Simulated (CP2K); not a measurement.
**GeI2 (SMILES [I][Ge][I]): a chain of runs**

Wanted: a geometry optimisation (singlet GeI2, GFN1-xTB), then energy and gradient (triplet GeI2, GFN1-xTB), then a geometry optimisation (triplet GeI2, GFN1-xTB), then energy and forces (singlet GeI2, GFN1-xTB) of GeI2. 

The results are computed with CP2K 2026.2.

4 further runs of the same task are left out: 1 that didn't finish, 3 set aside as unsound or not needed.

## Step 1: The system as given

GeI2 has 3 atoms, charge 0, and is taken as a singlet. As SMILES, `[I][Ge][I]`. Geometry: a GFN2-xTB relaxation, a rough one for these elements and not checked as a minimum. The run starts from this shape.

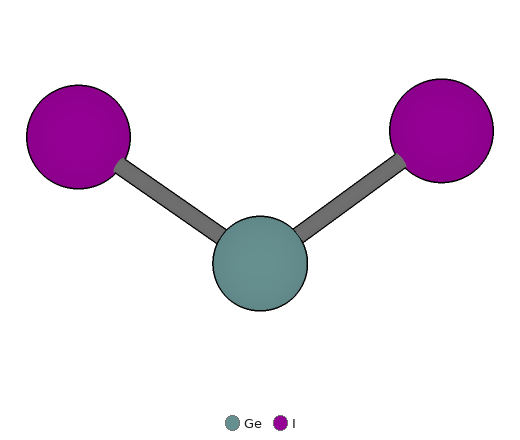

Viewed from a chosen angle; germanium teal, iodine purple.

## Step 2: A geometry optimisation at GFN1-xTB (run 1)

gas.inp

```
&global
  project gas
  run_type GEO_OPT
  print_level LOW
&end global

&force_eval
  method QS
  &dft
    &qs
      method XTB
      eps_default 1.0E-10
      &xtb
        gfn_type 1
        check_atomic_charges F
      &end xtb
    &end qs
    &poisson
      periodic NONE
      poisson_solver ANALYTIC
    &end poisson
    &scf
      scf_guess ATOMIC
      eps_scf 1.0E-07
      max_scf 80
      &diagonalization
        algorithm STANDARD
      &end diagonalization
      &mixing
        method BROYDEN_MIXING
        alpha 0.4
        nbuffer 8
      &end mixing
    &end scf
    &print
      &moments
        periodic F
        reference COM
        max_moment 1
      &end moments
      &mulliken OFF
      &end mulliken
      &hirshfeld OFF
      &end hirshfeld
    &end print
  &end dft
  &subsys
    &cell
      abc 16 12 13.6
      periodic NONE
    &end cell
    &coord
      UNIT bohr
      Ge     0.0092219    -0.0130580    -2.0167724
      I      3.7973858    -0.0373977     1.0305055
      I     -3.8066076     0.0504557     0.9862859
    &end coord
    &topology
      &center_coordinates
      &end center_coordinates
    &end topology
  &end subsys
&end force_eval

&motion
  &geo_opt
    optimizer LBFGS
    max_iter 100
    max_force 4.5E-04
    rms_force 3.0E-04
  &end geo_opt
  &print
    &trajectory
      &each
        geo_opt 1
      &end each
    &end trajectory
    &forces ON
      &each
        geo_opt 1
      &end each
    &end forces
    &restart OFF
    &end restart
    &restart_history OFF
    &end restart_history
  &end print
&end motion
```

Run with:

```
OMP_NUM_THREADS=1 cp2k.psmp gas.inp > gas.out
```

Standard output:

```text
CP2K| version string:                                       CP2K version 2026.2
[...]
 GLOBAL| Method name                                                        CP2K
[...]
 GLOBAL| Run type                                                        GEO_OPT
[...]
                             - Atoms:                                          3
[...]
                             - Spherical basis functions:                     27
[...]
 Number of electrons:                                                         18
[...]
     1 NoMix/Diag. 0.40E+00    0.0     0.55889105        -9.6417794266 -9.64E+00
[...]
  *** SCF run converged in    43 steps ***
[...]
 ENERGY| Total FORCE_EVAL ( QS ) energy [hartree]             -9.663271633913505
[...]
 OPT| Step number                                                              1
[...]
 OPT| Total energy [hartree]                                       -9.6647075829
[...]
 OPT| Step number                                                              4
[...]
 OPT| Total energy [hartree]                                       -9.6647673339
[...]
 OPT| Step number                                                              5
[...]
 OPT| Total energy [hartree]                                       -9.6647680180
[...]
 ***                    GEOMETRY OPTIMIZATION COMPLETED                      ***
[...]
    18 Broy./Diag. 0.40E+00    0.0     0.00000003        -9.6647680388 -1.67E-09
  *** SCF run converged in    18 steps ***
[...]
 TB_DIPOLE| Moment [Debye]          0.00719495      -0.00858847      -1.32443124
 TB_DIPOLE| Derivative [a.u.]       0.00000000       0.00000000       0.00000000
 ENERGY| Total FORCE_EVAL ( QS ) energy [hartree]             -9.664768038817920
[...]
```

It took 0.54 s on 1 thread of Arm Neoverse V1, shared host.

Step by step:

```csv
step,energy from the first frame kept (eV),largest force (eV/Å)
1,0.0000,0.1440
2,-0.0010,0.0449
3,-0.0012,0.0373
4,-0.0016,0.0243
5,-0.0016,0.0012
6,-0.0016,0.0012
```

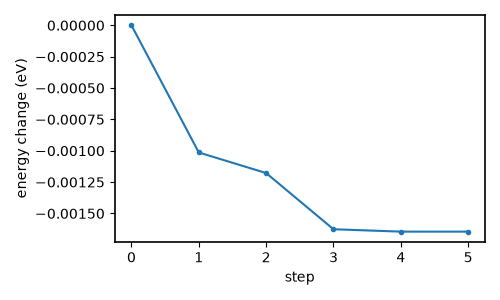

Energy along the run.

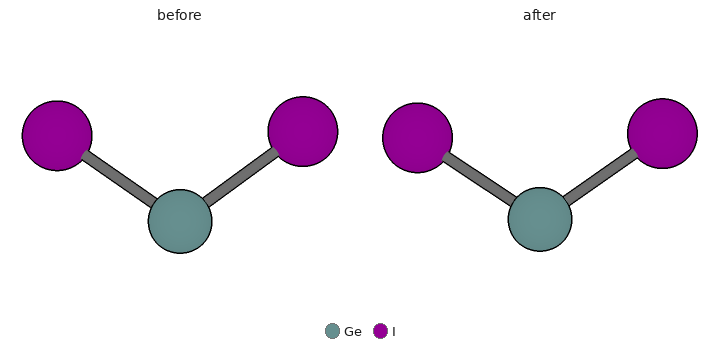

Before and after, at one scale.

After the run. Bond lengths: Ge1–I2 2.520 Å, Ge1–I3 2.520 Å. Angles: I2–Ge1–I3 105.5°.

## Step 3: The triplet: energy and forces at GFN1-xTB (run 2)

molecule.inp

```
&GLOBAL
  PROJECT molecule
  RUN_TYPE ENERGY_FORCE
  PRINT_LEVEL MEDIUM
&END GLOBAL

&FORCE_EVAL
  METHOD QS
  &DFT
    MULTIPLICITY 3
    LSD T
    &QS
      METHOD XTB
      EPS_DEFAULT 1.0E-10
      &XTB
        GFN_TYPE 1
        CHECK_ATOMIC_CHARGES F
      &END XTB
    &END QS
    &POISSON
      PERIODIC NONE
      POISSON_SOLVER ANALYTIC
    &END POISSON
    &SCF
      SCF_GUESS ATOMIC
      EPS_SCF 1.0E-07
      MAX_SCF 150
      &DIAGONALIZATION
        ALGORITHM STANDARD
      &END DIAGONALIZATION
      &MIXING
        METHOD BROYDEN_MIXING
        ALPHA 0.4
        NBUFFER 8
      &END MIXING
    &END SCF
    &PRINT
      &MOMENTS
        PERIODIC F
        REFERENCE COM
        MAX_MOMENT 1
      &END MOMENTS
      &MO ON
        ENERGIES T
        OCCUPATION_NUMBERS T
        NDIGITS 6
        &EACH
          QS_SCF 0
        &END EACH
        ADD_LAST NUMERIC
      &END MO
      &HIRSHFELD OFF
      &END HIRSHFELD
    &END PRINT
  &END DFT
  &SUBSYS
    &CELL
      ABC 16 12 13.5
      PERIODIC NONE
    &END CELL
    &COORD
      UNIT bohr
      Ge    15.1330383    11.3193593    11.4209756
      I     18.9059521    11.2942827    14.3257322
      I     11.3282694    11.3818412    14.2831245
    &END COORD
    &TOPOLOGY
      &CENTER_COORDINATES
      &END CENTER_COORDINATES
    &END TOPOLOGY
  &END SUBSYS
  &PRINT
    &FORCES ON
    &END FORCES
  &END PRINT
&END FORCE_EVAL
```

Run with:

```
OMP_NUM_THREADS=1 cp2k.psmp molecule.inp > molecule.out
```

Standard output:

```text
CP2K| version string:                                       CP2K version 2026.2
[...]
 GLOBAL| Method name                                                        CP2K
[...]
 GLOBAL| Run type                                                   ENERGY_FORCE
[...]
                             - Atoms:                                          3
[...]
                             - Spherical basis functions:                     27
[...]
 Number of electrons:                                                         10
[...]
     1 NoMix/Diag. 0.40E+00    0.0     0.52576576        -9.5637091063 -9.56E+00
[...]
    25 Broy./Diag. 0.40E+00    0.0     0.00000010        -9.5822516812  1.46E-08
  *** SCF run converged in    25 steps ***
[...]
 TB_DIPOLE| Moment [Debye]          0.00113687      -0.00142492      -0.21982268
 TB_DIPOLE| Derivative [a.u.]       0.00000000       0.00000000       0.00000000
[...]
 ENERGY| Total FORCE_EVAL ( QS ) energy [hartree]             -9.582251657147706
 FORCES| Atomic forces [hartree/bohr]
 FORCES|   Atom     x               y               z               |f|
 FORCES|      1 -6.43590591E-05  8.83320848E-05  1.36380772E-02   1.36385151E-02
 FORCES|      2  1.94575273E-03 -6.63037866E-05 -6.81245451E-03   7.08518781E-03
 FORCES|      3 -1.88139367E-03 -2.20282982E-05 -6.82562272E-03   7.08020147E-03
 FORCES| Sum     4.16333634E-17  6.33580645E-19 -1.12757026E-17
 FORCES| Total atomic force                                       4.31379165E-17
[...]
```

It took 0.36 s on 1 thread of Arm Neoverse V1, shared host.

## Step 4: The triplet: a geometry optimisation at GFN1-xTB (run 3)

job.inp

```
&GLOBAL
 PROJECT job
 RUN_TYPE GEO_OPT
 PRINT_LEVEL LOW
&END GLOBAL

&FORCE_EVAL
 METHOD QS
 &DFT
  MULTIPLICITY 3
  UKS T
  &QS
   METHOD XTB
   EPS_DEFAULT 1.0E-10
   &XTB
    GFN_TYPE 1
    CHECK_ATOMIC_CHARGES F
   &END XTB
  &END QS
  &POISSON
   PERIODIC NONE
   POISSON_SOLVER ANALYTIC
  &END POISSON
  &SCF
   SCF_GUESS ATOMIC
   EPS_SCF 1.0E-07
   MAX_SCF 150
   &DIAGONALIZATION
    ALGORITHM STANDARD
   &END DIAGONALIZATION
   &MIXING
    METHOD BROYDEN_MIXING
    ALPHA 0.4
    NBUFFER 8
   &END MIXING
  &END SCF
  &PRINT
   &MOMENTS
    PERIODIC F
    REFERENCE COM
    MAX_MOMENT 1
   &END MOMENTS
   &MULLIKEN OFF
   &END MULLIKEN
   &HIRSHFELD OFF
   &END HIRSHFELD
  &END PRINT
 &END DFT
 &SUBSYS
  &CELL
   ABC 16 12 13.5
   PERIODIC NONE
  &END CELL
  &COORD
   UNIT bohr
   Ge    15.1330383    11.3193593    11.4209756
   I     18.9059521    11.2942827    14.3257322
   I     11.3282694    11.3818412    14.2831245
  &END COORD
  &TOPOLOGY
   &CENTER_COORDINATES
   &END CENTER_COORDINATES
  &END TOPOLOGY
 &END SUBSYS
&END FORCE_EVAL

&MOTION
 &GEO_OPT
  OPTIMIZER LBFGS
  MAX_ITER 100
  MAX_FORCE 4.5E-04
  RMS_FORCE 3.0E-04
 &END GEO_OPT
 &PRINT
  &TRAJECTORY
   &EACH
    GEO_OPT 1
   &END EACH
  &END TRAJECTORY
  &FORCES ON
   &EACH
    GEO_OPT 1
   &END EACH
  &END FORCES
  &RESTART OFF
  &END RESTART
  &RESTART_HISTORY OFF
  &END RESTART_HISTORY
 &END PRINT
&END MOTION
```

Run with:

```
OMP_NUM_THREADS=1 cp2k.psmp job.inp > job.out
```

Standard output:

```text
CP2K| version string:                                       CP2K version 2026.2
[...]
 GLOBAL| Method name                                                        CP2K
[...]
 GLOBAL| Run type                                                        GEO_OPT
[...]
                             - Atoms:                                          3
[...]
                             - Spherical basis functions:                     27
[...]
 Number of electrons:                                                         10
[...]
     1 NoMix/Diag. 0.40E+00    0.0     0.52576576        -9.5637091063 -9.56E+00
[...]
  *** SCF run converged in    25 steps ***
[...]
 ENERGY| Total FORCE_EVAL ( QS ) energy [hartree]             -9.582251657147706
[...]
 OPT| Step number                                                              1
[...]
 OPT| Total energy [hartree]                                       -9.5832619884
[...]
 OPT| Step number                                                              5
[...]
 OPT| Total energy [hartree]                                       -9.5851671503
[...]
 OPT| Step number                                                              6
[...]
 OPT| Total energy [hartree]                                       -9.5851679664
[...]
 ***                    GEOMETRY OPTIMIZATION COMPLETED                      ***
[...]
    18 Broy./Diag. 0.40E+00    0.0     0.00000008        -9.5851680238 -1.83E-08
  *** SCF run converged in    18 steps ***
[...]
 TB_DIPOLE| Moment [Debye]          0.00060077      -0.00071125      -0.10966419
 TB_DIPOLE| Derivative [a.u.]       0.00000000       0.00000000       0.00000000
 ENERGY| Total FORCE_EVAL ( QS ) energy [hartree]             -9.585168023757360
[...]
```

It took 0.7 s on 1 thread of Arm Neoverse V1, shared host.

Steps, from the record of the run:

```csv
step,energy from the first frame kept (eV),largest force (eV/Å)
1,0.0000,0.4595
2,-0.0212,0.3893
3,-0.0514,0.0865
4,-0.0518,0.0410
5,-0.0518,0.0275
6,-0.0519,0.0001
7,-0.0519,0.0001
```

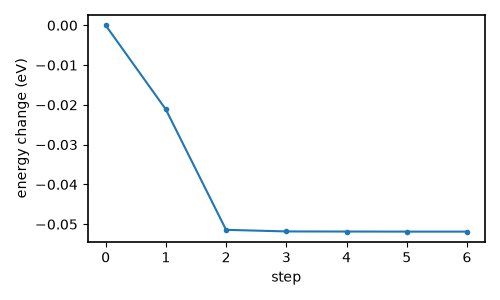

Energy along the run.

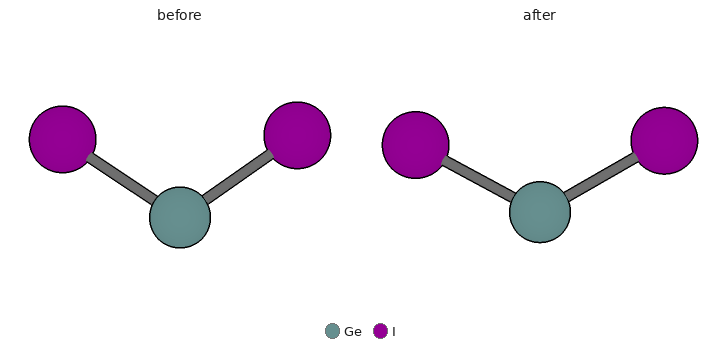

Before and after, at one scale.

After the run. Bond lengths: Ge1–I2 2.501 Å, Ge1–I3 2.501 Å. Angles: I2–Ge1–I3 116.4°.

## Step 5: Energy and gradient at GFN1-xTB (run 4)

qs.inp

```
&GLOBAL
  PROJECT qs
  RUN_TYPE ENERGY_FORCE
  PRINT_LEVEL MEDIUM
&END GLOBAL

&FORCE_EVAL
  METHOD Quickstep
  &DFT
    &QS
      METHOD XTB
      EPS_DEFAULT 1.0E-10
      &XTB
        GFN_TYPE 1
        CHECK_ATOMIC_CHARGES F
      &END XTB
    &END QS
    # isolated system
    &POISSON
      PERIODIC NONE
      POISSON_SOLVER ANALYTIC
    &END POISSON
    &SCF
      SCF_GUESS ATOMIC
      EPS_SCF 1.0E-07
      MAX_SCF 80
      &DIAGONALIZATION
        ALGORITHM STANDARD
      &END DIAGONALIZATION
      &MIXING
        METHOD BROYDEN_MIXING
        ALPHA 0.4
        NBUFFER 8
      &END MIXING
    &END SCF
    # extra output
    &PRINT
      &MOMENTS
        PERIODIC F
        REFERENCE COM
        MAX_MOMENT 1
      &END MOMENTS
      &MO ON
        ENERGIES T
        OCCUPATION_NUMBERS T
        NDIGITS 6
        &EACH
          QS_SCF 0
        &END EACH
        ADD_LAST NUMERIC
      &END MO
      &HIRSHFELD OFF
      &END HIRSHFELD
    &END PRINT
  &END DFT
  &SUBSYS
    &CELL
      ABC 16.3 12 13.3
      PERIODIC NONE
    &END CELL
    &COORD
      UNIT bohr
      Ge    15.1323108    11.3213454    11.5641488
      I     19.1341951    11.2911098    14.0788243
      I     11.1028477    11.3839105    14.0337506
    &END COORD
    &TOPOLOGY
      &CENTER_COORDINATES
      &END CENTER_COORDINATES
    &END TOPOLOGY
  &END SUBSYS
  # extra output
  &PRINT
    &FORCES ON
    &END FORCES
  &END PRINT
&END FORCE_EVAL
```

Run with:

```
OMP_NUM_THREADS=1 cp2k.psmp -i qs.inp > qs.out 2>&1
```

Standard output:

```text
CP2K| version string:                                       CP2K version 2026.2
[...]
 GLOBAL| Method name                                                        CP2K
[...]
 GLOBAL| Run type                                                   ENERGY_FORCE
[...]
                             - Atoms:                                          3
[...]
                             - Spherical basis functions:                     27
[...]
 Number of electrons:                                                         18
[...]
     1 NoMix/Diag. 0.40E+00    0.0     0.38881932        -9.6476856853 -9.65E+00
[...]
    57 Broy./Diag. 0.40E+00    0.0     7.9083E-09        -9.6609592565  2.32E-09
  *** SCF run converged in    57 steps ***
[...]
 TB_DIPOLE| Moment [Debye]          0.00577301      -0.00679658      -1.04788110
 TB_DIPOLE| Derivative [a.u.]       0.00000000       0.00000000       0.00000000
[...]
 ENERGY| Total FORCE_EVAL ( QS ) energy [hartree]             -9.660959255534470
 FORCES| Atomic forces [hartree/bohr]
 FORCES|   Atom     x               y               z               |f|
 FORCES|      1  1.02205236E-04 -1.17413225E-04 -1.80980443E-02   1.80987137E-02
 FORCES|      2 -2.28920708E-04  6.07571500E-05  9.04738314E-03   9.05048273E-03
 FORCES|      3  1.26715472E-04  5.66560751E-05  9.05066116E-03   9.05172547E-03
 FORCES| Sum     1.26309553E-17 -1.30104261E-18  1.21430643E-17
 FORCES| Total atomic force                                       1.75695121E-17
[...]
```

Run time: 0.38 s. Hardware: 1 thread of Arm Neoverse V1, shared host.

## Step 6: Results

| quantity | value |
| --- | --- |
| run 1, GFN1-xTB: total energy at the end | -9.66477 Eh |
| run 1, GFN1-xTB: dipole moment (from atomic charges alone) | 1.32 D |
| run 1, GFN1-xTB: dispersion energy | -3.93 kJ/mol |
| triplet, run 2: total energy | -9.58225 Eh |
| triplet, run 2: dipole moment (from atomic charges alone) | 0.22 D |
| triplet, run 2: HOMO energy (highest over α and β) | -7.72 eV |
| triplet, run 2: dispersion energy | -3.93 kJ/mol |
| triplet, run 2: largest force on an atom | 0.701 eV/Å |
| triplet, run 3: total energy at the end | -9.58517 Eh |
| triplet, run 3: dipole moment (from atomic charges alone) | 0.11 D |
| triplet, run 3: dispersion energy | -3.89 kJ/mol |
| run 4, GFN1-xTB: total energy | -9.66096 Eh |
| run 4, GFN1-xTB: dipole moment (from atomic charges alone) | 1.05 D |
| run 4, GFN1-xTB: HOMO energy | -9.28 eV |
| run 4, GFN1-xTB: dispersion energy | -3.89 kJ/mol |
| run 4, GFN1-xTB: largest force on an atom | 0.931 eV/Å |
| adiabatic energy of the triplet above the singlet (no zero-point term) | 2.166 eV |

The method runs without spin polarisation, so open shells lack the exchange term that lowers high spin: such gaps come out too high and can have the wrong sign. The largest force (run 4, GFN1-xTB) is 0.93 eV/Å: the shape isn't a stationary point for this species at this level. The adiabatic energy of the triplet above the singlet (no zero-point term) is 2.17 eV (50 kcal/mol). The dipole (run 1, GFN1-xTB) comes from point charges on the atoms alone, without atomic dipoles, so it is partial. The optimisation (run 1, GFN1-xTB) took 5 steps and changed the energy by -0.041 eV. The dipole (triplet, run 2) comes from point charges on the atoms alone, without atomic dipoles, so it is partial.
